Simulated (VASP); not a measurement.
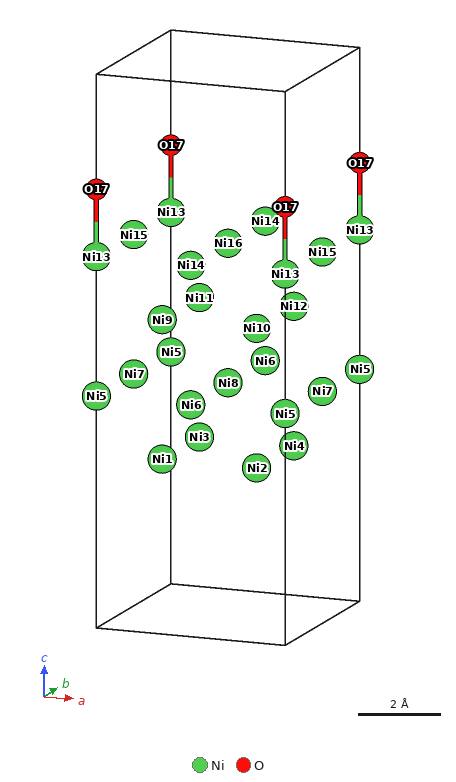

Fig. 1: The starting structure (ball-and-stick view of the cell of the calculation, with the vacuum cut short, seen slightly off an axis; atoms are numbered from 1 in the order of the input).

## Run report: Ni$_{16}$O, geometry relaxation (part 1 of 5)

The run: geometry relaxation of Ni$_{16}$O (slab, 17 atoms in the cell). Method and program: Kohn-Sham DFT of a periodic cell, PBE with D3(BJ), VASP PAW PBE potentials, recommended (VASP 6.6.1).

The run did not end well.

## OSZICAR
```
N       E                     dE             d eps       ncg     rms          rms(c)
DAV:   1     0.117258678619E+04    0.11726E+04   -0.63152E+04 10500   0.139E+03
DAV:   2     0.258294829049E+02   -0.11468E+04   -0.10966E+04 10501   0.345E+02
DAV:   3    -0.947428384763E+02   -0.12057E+03   -0.10704E+03 13906   0.141E+02
DAV:   4    -0.104105562349E+03   -0.93627E+01   -0.89443E+01 11117   0.359E+01
DAV:   5    -0.104292000638E+03   -0.18644E+00   -0.18621E+00 11371   0.513E+00    0.407E+01
DAV:   6    -0.113647198144E+03   -0.93552E+01   -0.19393E+02 11870   0.132E+02    0.594E+01
DAV:   7    -0.102671888043E+03    0.10975E+02   -0.66359E+01 12225   0.132E+02    0.590E+01
DAV:   8    -0.107871087017E+03   -0.51992E+01   -0.49563E+01 12087   0.989E+01    0.620E+01
DAV:   9    -0.103175133946E+03    0.46960E+01   -0.49493E+01 13345   0.810E+01    0.445E+01
DAV:  10    -0.968439159443E+02    0.63312E+01   -0.25460E+01 13835   0.744E+01    0.490E+01
DAV:  11    -0.863377962559E+02    0.10506E+02   -0.32312E+01 12908   0.566E+01    0.198E+01
DAV:  12    -0.884376654511E+02   -0.20999E+01   -0.11982E+01 13351   0.562E+01    0.304E+01
DAV:  13    -0.852945896198E+02    0.31431E+01   -0.70927E+00 11397   0.388E+01    0.924E+00
DAV:  14    -0.858345350764E+02   -0.53995E+00   -0.28933E+00 13137   0.246E+01    0.122E+01
DAV:  15    -0.860635929584E+02   -0.22906E+00   -0.17653E+00 11503   0.189E+01    0.974E+00
DAV:  16    -0.859958571198E+02    0.67736E-01   -0.89226E-01 11190   0.163E+01    0.679E+00
DAV:  17    -0.861253480032E+02   -0.12949E+00   -0.37800E-01 11908   0.727E+00    0.668E+00
DAV:  18    -0.861867215258E+02   -0.61374E-01   -0.30835E-01 11413   0.946E+00    0.710E+00
DAV:  19    -0.860910416603E+02    0.95680E-01   -0.28827E-01 11434   0.937E+00    0.405E+00
DAV:  20    -0.861003247817E+02   -0.92831E-02   -0.30380E-01 12420   0.918E+00    0.510E+00
DAV:  21    -0.859993563818E+02    0.10097E+00   -0.20419E-01 11153   0.701E+00    0.260E+00
DAV:  22    -0.859894322011E+02    0.99242E-02   -0.10351E-01 12362   0.400E+00    0.362E+00
DAV:  23    -0.859137907868E+02    0.75641E-01   -0.68895E-02 10868   0.352E+00    0.240E+00
DAV:  24    -0.859068726576E+02    0.69181E-02   -0.16881E-02 11226   0.123E+00    0.221E+00
DAV:  25    -0.858978025060E+02    0.90702E-02   -0.82470E-03 11002   0.142E+00    0.202E+00
DAV:  26    -0.858358648291E+02    0.61938E-01   -0.20190E-02 11442   0.222E+00    0.120E+00
DAV:  27    -0.858420778012E+02   -0.62130E-02   -0.25127E-02 14269   0.231E+00    0.207E+00
DAV:  28    -0.858549661212E+02   -0.12888E-01   -0.21223E-02 11106   0.223E+00    0.149E+00
DAV:  29    -0.859296427588E+02   -0.74677E-01   -0.27829E-02 11501   0.259E+00    0.146E+00
DAV:  30    -0.859846388629E+02   -0.54996E-01   -0.24933E-02 11009   0.228E+00    0.135E+00
DAV:  31    -0.859940688674E+02   -0.94300E-02   -0.76187E-03 11049   0.970E-01    0.124E+00
DAV:  32    -0.860006981262E+02   -0.66293E-02   -0.21625E-03 10684   0.672E-01    0.972E-01
DAV:  33    -0.860348259453E+02   -0.34128E-01   -0.51890E-03 12440   0.924E-01    0.436E-01
DAV:  34    -0.860590190021E+02   -0.24193E-01   -0.48225E-03 11795   0.899E-01    0.533E-01
DAV:  35    -0.861204150120E+02   -0.61396E-01   -0.76093E-03 10623   0.749E-01    0.484E-01
DAV:  36    -0.861853444771E+02   -0.64929E-01   -0.65547E-03 10679   0.465E-01    0.300E-01
DAV:  37    -0.862177064026E+02   -0.32362E-01   -0.21909E-03 11020   0.197E-01    0.189E-01
DAV:  38    -0.862305231688E+02   -0.12817E-01   -0.69884E-04 11353   0.251E-01    0.178E-01
DAV:  39    -0.862327480414E+02   -0.22249E-02   -0.34833E-04 11269   0.275E-01    0.134E-01
DAV:  40    -0.862363704062E+02   -0.36224E-02   -0.25774E-04 11333   0.131E-01    0.938E-02
DAV:  41    -0.862378586016E+02   -0.14882E-02   -0.19614E-04 11809   0.762E-02    0.754E-02
DAV:  42    -0.862381593703E+02   -0.30077E-03   -0.16600E-04 11452   0.702E-02    0.478E-02
DAV:  43    -0.862379777686E+02    0.18160E-03   -0.59874E-05 11087   0.405E-02    0.305E-02
DAV:  44    -0.862379594476E+02    0.18321E-04   -0.15638E-05 11163   0.415E-02    0.151E-02
DAV:  45    -0.862381373435E+02   -0.17790E-03   -0.13665E-05 10907   0.269E-02    0.247E-02
DAV:  46    -0.862383184984E+02   -0.18115E-03   -0.89272E-06 10817   0.262E-02    0.131E-02
DAV:  47    -0.862386116337E+02   -0.29314E-03   -0.12719E-05 10762   0.222E-02    0.105E-02
DAV:  48    -0.862389562466E+02   -0.34461E-03   -0.22573E-05 10928   0.145E-02    0.627E-03
DAV:  49    -0.862390771023E+02   -0.12086E-03   -0.43017E-06  9660   0.657E-03    0.648E-03
DAV:  50    -0.862391505380E+02   -0.73436E-04   -0.19089E-06  8509   0.626E-03    0.671E-03
DAV:  51    -0.862391755934E+02   -0.25055E-04   -0.42097E-07  6840   0.758E-03    0.327E-03
DAV:  52    -0.862392038248E+02   -0.28231E-04   -0.97809E-07  7758   0.391E-03    0.199E-03
DAV:  53    -0.862392101691E+02   -0.63443E-05   -0.25793E-07  6710   0.214E-03    0.194E-03
DAV:  54    -0.862392115192E+02   -0.13502E-05   -0.55587E-08  6650   0.118E-03    0.154E-03
DAV:  55    -0.862392124453E+02   -0.92609E-06   -0.33386E-08  6458   0.981E-04
   1 F= -.91576872E+02 E0= -.91575586E+02  d E =-.915769E+02  mag=    11.2459
       N       E                     dE             d eps       ncg     rms          rms(c)
DAV:   1    -0.861320812767E+02    0.10713E+00   -0.29514E+01 10500   0.170E+01    0.292E+00
DAV:   2    -0.875682395499E+02   -0.14362E+01   -0.28184E+00 13158   0.240E+01    0.203E+01
DAV:   3    -0.864760091351E+02    0.10922E+01   -0.18435E+00 13264   0.173E+01    0.103E+01
DAV:   4    -0.863357428299E+02    0.14027E+00   -0.39392E-01 14240   0.896E+00    0.799E+00
DAV:   5    -0.863615920505E+02   -0.25849E-01   -0.37369E-01 12900   0.101E+01    0.752E+00
DAV:   6    -0.862418350913E+02    0.11976E+00   -0.33999E-01 13098   0.884E+00    0.329E+00
DAV:   7    -0.862316086393E+02    0.10226E-01   -0.70578E-02 13358   0.393E+00    0.251E+00
DAV:   8    -0.862325858808E+02   -0.97724E-03   -0.78930E-02 13150   0.503E+00    0.283E+00
DAV:   9    -0.862495337140E+02   -0.16948E-01   -0.79792E-02 12118   0.516E+00    0.296E+00
DAV:  10    -0.862236714633E+02    0.25862E-01   -0.51387E-02 11684   0.457E+00    0.128E+00
DAV:  11    -0.862231975901E+02    0.47387E-03   -0.21434E-02 13264   0.244E+00    0.138E+00
DAV:  12    -0.862175465159E+02    0.56511E-02   -0.11667E-02 11763   0.197E+00    0.598E-01
DAV:  13    -0.862150209456E+02    0.25256E-02   -0.29185E-03 11847   0.463E-01    0.475E-01
DAV:  14    -0.862142535449E+02    0.76740E-03   -0.40294E-04 11981   0.276E-01    0.454E-01
DAV:  15    -0.862117198930E+02    0.25337E-02   -0.41105E-04 13745   0.268E-01    0.381E-01
DAV:  16    -0.862104788859E+02    0.12410E-02   -0.12295E-03 12591   0.544E-01    0.555E-01
DAV:  17    -0.862090743343E+02    0.14046E-02   -0.10542E-03 12425   0.514E-01    0.275E-01
DAV:  18    -0.862090735872E+02    0.74707E-06   -0.50580E-04 16358   0.244E-01    0.137E-01
DAV:  19    -0.862097536788E+02   -0.68009E-03   -0.26395E-04 13825   0.189E-01    0.157E-01
DAV:  20    -0.862134322939E+02   -0.36786E-02   -0.20907E-04 10792   0.164E-01    0.111E-01
DAV:  21    -0.862163302742E+02   -0.28980E-02   -0.22677E-04 11220   0.225E-01    0.144E-01
DAV:  22    -0.862214718587E+02   -0.51416E-02   -0.39705E-04 11108   0.231E-01    0.876E-02
DAV:  23    -0.862242036822E+02   -0.27318E-02   -0.20815E-04 11682   0.186E-01    0.102E-01
DAV:  24    -0.862282361122E+02   -0.40324E-02   -0.25777E-04 11364   0.161E-01    0.663E-02
DAV:  25    -0.862291676303E+02   -0.93152E-03   -0.78169E-05 11383   0.116E-01    0.765E-02
DAV:  26    -0.862316578310E+02   -0.24902E-02   -0.12264E-04 11317   0.931E-02    0.409E-02
DAV:  27    -0.862324710174E+02   -0.81319E-03   -0.48172E-05 11496   0.906E-02    0.540E-02
DAV:  28    -0.862336122633E+02   -0.11412E-02   -0.71866E-05 11319   0.838E-02    0.229E-02
DAV:  29    -0.862343913532E+02   -0.77909E-03   -0.46304E-05 11060   0.288E-02    0.902E-03
DAV:  30    -0.862346798449E+02   -0.28849E-03   -0.11080E-05 10782   0.214E-02    0.117E-02
DAV:  31    -0.862347317289E+02   -0.51884E-04   -0.24134E-06  8248   0.215E-02    0.598E-03
DAV:  32    -0.862348465741E+02   -0.11485E-03   -0.34612E-06  9362   0.843E-03    0.358E-03
DAV:  33    -0.862349131240E+02   -0.66550E-04   -0.17546E-06  8370   0.541E-03    0.324E-03
DAV:  34    -0.862349240898E+02   -0.10966E-04   -0.31451E-07  6824   0.723E-03    0.348E-03
DAV:  35    -0.862349454462E+02   -0.21356E-04   -0.76264E-07  7435   0.485E-03    0.148E-03
DAV:  36    -0.862349542678E+02   -0.88215E-05   -0.52316E-07  7069   0.248E-03    0.101E-03
DAV:  37    -0.862349568197E+02   -0.25520E-05   -0.14326E-07  6520   0.119E-03    0.995E-04
DAV:  38    -0.862349586644E+02   -0.18447E-05   -0.72258E-08  6484   0.899E-04    0.690E-04
DAV:  39    -0.862349606059E+02   -0.19415E-05   -0.10099E-07  6498   0.107E-03    0.636E-04
DAV:  40    -0.862349618286E+02   -0.12227E-05   -0.51553E-08  6588   0.846E-04    0.445E-04
DAV:  41    -0.862349622639E+02   -0.43528E-06   -0.16057E-08  6480   0.485E-04
   2 F= -.91573239E+02 E0= -.91574128E+02  d E =0.363336E-02  mag=    10.9412
       N       E                     dE             d eps       ncg     rms          rms(c)
DAV:   1    -0.862532287029E+02   -0.18267E-01   -0.70373E+00 10508   0.796E+00    0.157E+00
DAV:   2    -0.866433659009E+02   -0.39014E+00   -0.84772E-01 13305   0.121E+01    0.108E+01
DAV:   3    -0.863104645601E+02    0.33290E+00   -0.61974E-01 12610   0.101E+01    0.448E+00
DAV:   4    -0.862758825401E+02    0.34582E-01   -0.85624E-02 13490   0.441E+00    0.256E+00
DAV:   5    -0.862956048271E+02   -0.19722E-01   -0.39840E-02 13296   0.322E+00    0.315E+00
DAV:   6    -0.862894207760E+02    0.61841E-02   -0.45104E-02 12148   0.371E+00    0.266E+00
DAV:   7    -0.863116252191E+02   -0.22204E-01   -0.80905E-02 11824   0.480E+00    0.429E+00
DAV:   8    -0.862713718403E+02    0.40253E-01   -0.92748E-02 12057   0.455E+00    0.164E+00
DAV:   9    -0.862589222241E+02    0.12450E-01   -0.26470E-02 12274   0.273E+00    0.104E+00
DAV:  10    -0.862554208069E+02    0.35014E-02   -0.14235E-02 14320   0.182E+00    0.522E-01
DAV:  11    -0.862571556136E+02   -0.17348E-02   -0.34600E-03 12608   0.763E-01    0.490E-01
DAV:  12    -0.862578828540E+02   -0.72724E-03   -0.10549E-03 11852   0.510E-01    0.370E-01
DAV:  13    -0.862598067158E+02   -0.19239E-02   -0.79205E-04 15660   0.368E-01    0.249E-01
DAV:  14    -0.862607161754E+02   -0.90946E-03   -0.52586E-04 12993   0.408E-01    0.160E-01
DAV:  15    -0.862633760625E+02   -0.26599E-02   -0.28219E-04 12797   0.199E-01    0.107E-01
DAV:  16    -0.862640082292E+02   -0.63217E-03   -0.16919E-04 11751   0.173E-01    0.128E-01
   3 F= -.91601923E+02 E0= -.91601957E+02  d E =0.999897E-04  mag=    11.0118
```

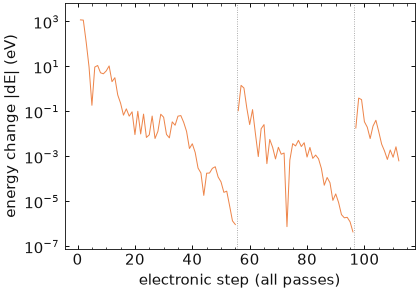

Fig. 2: Convergence of the self-consistent field: energy change |dE| against the electronic step. Each stretch between dotted lines is the SCF of one geometry step of a relaxation. The 3 ionic steps take 16 to 55 electronic steps each. The density is held fixed in the first few steps, and dE rises again when its update begins.

## Parts of OUTCAR
```
PREC = Accurate
   ENCUT = 400
   EDIFF = 1E-6
   ISMEAR = 1
   LREAL = Auto
   LASPH = True
   NELM = 120
   ISIF = 2
   ISPIN = 2
   LORBIT = 11
   GGA = PE
   IVDW = 12
   IBRION = 2
   NSW = 120
   EDIFFG = -0.03
   ISYM = 0
 IVDW          = 12
 VDW_S6        =  1.00000000  s6, scaling of the dipole-dipole dispersion
 VDW_S8        =  0.78750002  s8, scaling of the dipole-quadrupole dispersion
 VDW_A1        =  0.42890000  a1, scaling of the critical radii
 VDW_A2        =  4.44070005  a2, offset of the critical radii
 VDW_RADIUS    = 50.20216178  two-body interaction cutoff (in Angstroms)
 VDW_CNRADIUS  = 21.16708996  CN, coordination number cutoff (in Angstroms)

 ion  position               nearest neighbor table
   1  0.250  0.250  0.115-   5 2.49   6 2.49   7 2.49   8 2.49   2 2.49   3 2.49   3 2.49   2 2.49

   2  0.750  0.250  0.115-   5 2.49   6 2.49   7 2.49   8 2.49   1 2.49   4 2.49   4 2.49   1 2.49

   3  0.250  0.750  0.115-   5 2.49   6 2.49   7 2.49   8 2.49   1 2.49   4 2.49   1 2.49   4 2.49

   4  0.750  0.750  0.115-   5 2.49   6 2.49   7 2.49   8 2.49   2 2.49   3 2.49   2 2.49   3 2.49

   5  0.000  0.000  0.196-   9 2.49  10 2.49  11 2.49  12 2.49   1 2.49   2 2.49   3 2.49   4 2.49
                             6 2.49   7 2.49   7 2.49   6 2.49
   6  0.500  0.000  0.196-   9 2.49  10 2.49  11 2.49  12 2.49   1 2.49   2 2.49   3 2.49   4 2.49
                             5 2.49   8 2.49   8 2.49   5 2.49
   7  0.000  0.500  0.196-   9 2.49  10 2.49  11 2.49  12 2.49   1 2.49   2 2.49   3 2.49   4 2.49
                             5 2.49   8 2.49   5 2.49   8 2.49
   8  0.500  0.500  0.196-   9 2.49  10 2.49  11 2.49  12 2.49   1 2.49   2 2.49   3 2.49   4 2.49
                             6 2.49   7 2.49   6 2.49   7 2.49
   9  0.250  0.250  0.276-   5 2.49   6 2.49   7 2.49   8 2.49  13 2.49  14 2.49  15 2.49  16 2.49
                            10 2.49  11 2.49  11 2.49  10 2.49
  10  0.750  0.250  0.276-   5 2.49   6 2.49   7 2.49   8 2.49  13 2.49  14 2.49  15 2.49  16 2.49
                             9 2.49  12 2.49  12 2.49   9 2.49
  11  0.250  0.750  0.276-   5 2.49   6 2.49   7 2.49   8 2.49  13 2.49  14 2.49  15 2.49  16 2.49
                             9 2.49  12 2.49   9 2.49  12 2.49
  12  0.750  0.750  0.276-   5 2.49   6 2.49   7 2.49   8 2.49  13 2.49  14 2.49  15 2.49  16 2.49
                            10 2.49  11 2.49  10 2.49  11 2.49
  13  0.000  0.000  0.357-  17 1.70  10 2.49  11 2.49  12 2.49   9 2.49  15 2.49  14 2.49  15 2.49
                            14 2.49
  14  0.500  0.000  0.357-   9 2.49  10 2.49  11 2.49  12 2.49  13 2.49  16 2.49  16 2.49  13 2.49

  15  0.000  0.500  0.357-   9 2.49  10 2.49  11 2.49  12 2.49  13 2.49  16 2.49  13 2.49  16 2.49

  16  0.500  0.500  0.357-   9 2.49  10 2.49  11 2.49  12 2.49  14 2.49  15 2.49  14 2.49  15 2.49

  17  0.000  0.000  0.435-  13 1.70

IMPORTANT INFORMATION: All symmetrisations will be switched off!
NOSYMM: (Re-)initialisation of all symmetry stuff for point group C_1.

----------------------------------------------------------------------------------------

                                     Primitive cell

  volume of cell :     539.7258

  direct lattice vectors                    reciprocal lattice vectors
     4.978031740  0.000000000  0.000000000     0.200882608  0.000000000  0.000000000
     0.000000000  4.978031740  0.000000000     0.000000000  0.200882608  0.000000000
     0.000000000  0.000000000 21.780000000     0.000000000  0.000000000  0.045913682

  length of vectors
     4.978031740  4.978031740 21.780000000     0.200882608  0.200882608  0.045913682

  position of ions in fractional coordinates (direct lattice)
     0.250000000  0.250000000  0.114784206
     0.750000000  0.250000000  0.114784206
     0.250000000  0.750000000  0.114784206
     0.750000000  0.750000000  0.114784206
     0.000000000  0.000000000  0.195592287
     0.500000000  0.000000000  0.195592287
     0.000000000  0.500000000  0.195592287
     0.500000000  0.500000000  0.195592287
     0.250000000  0.250000000  0.276400367
     0.750000000  0.250000000  0.276400367
     0.250000000  0.750000000  0.276400367
     0.750000000  0.750000000  0.276400367
     0.000000000  0.000000000  0.357208448
     0.500000000  0.000000000  0.357208448
     0.000000000  0.500000000  0.357208448
     0.500000000  0.500000000  0.357208448
     0.000000000  0.000000000  0.435092746

  ion indices of the primitive-cell ions
   primitive index   ion index
                 1           1
                 2           2
                 3           3
                 4           4
                 5           5
                 6           6
                 7           7
                 8           8
                 9           9
                10          10
                11          11
                12          12
                13          13
                14          14
                15          15
                16          16
                17          17

----------------------------------------------------------------------------------------

 KPOINTS: regular mesh

Automatic generation of k-mesh.
 Grid dimensions read from file:
 generate k-points for:    7    7    1

 Generating k-lattice:

  Cartesian coordinates                     Fractional coordinates (reciprocal lattice)
     0.028697515  0.000000000  0.000000000     0.142857143  0.000000000  0.000000000
     0.000000000  0.028697515  0.000000000     0.000000000  0.142857143  0.000000000
     0.000000000  0.000000000  0.045913682     0.000000000  0.000000000  1.000000000

  Length of vectors
     0.028697515  0.028697515  0.045913682

  Shift w.r.t. Gamma in fractional coordinates (k-lattice)
     0.000000000  0.000000000  0.000000000

 Subroutine IBZKPT returns following result:
 ===========================================

 Found     25 irreducible k-points:

 Following reciprocal coordinates:
            Coordinates               Weight
  0.000000  0.000000  0.000000      1.000000
  0.142857  0.000000  0.000000      2.000000
  0.000000  0.142857  0.000000      2.000000
  0.285714  0.000000  0.000000      2.000000
  0.000000  0.285714  0.000000      2.000000
  0.428571  0.000000  0.000000      2.000000
  0.000000  0.428571  0.000000      2.000000
  0.142857  0.142857  0.000000      2.000000
 -0.142857  0.142857  0.000000      2.000000
  0.285714  0.142857  0.000000      2.000000
 -0.142857  0.285714  0.000000      2.000000
 -0.285714  0.142857  0.000000      2.000000
  0.142857  0.285714  0.000000      2.000000
  0.428571  0.142857  0.000000      2.000000
 -0.142857  0.428571  0.000000      2.000000
 -0.428571  0.142857  0.000000      2.000000
  0.142857  0.428571  0.000000      2.000000
  0.285714  0.285714  0.000000      2.000000
 -0.285714  0.285714  0.000000      2.000000
  0.428571  0.285714  0.000000      2.000000
 -0.285714  0.428571  0.000000      2.000000
 -0.428571  0.285714  0.000000      2.000000
  0.285714  0.428571  0.000000      2.000000
  0.428571  0.428571  0.000000      2.000000
```

Run time: the PBE+D3(BJ) relaxation behind this (17 atoms in its input) was stopped at its time limit after 71 min of wall time on 4 MPI ranks of Intel Xeon Platinum 8259CL (Skylake/Cascade Lake). The command was `mpirun -np 4 vasp_std > vasp.out`. The host was shared with other jobs.
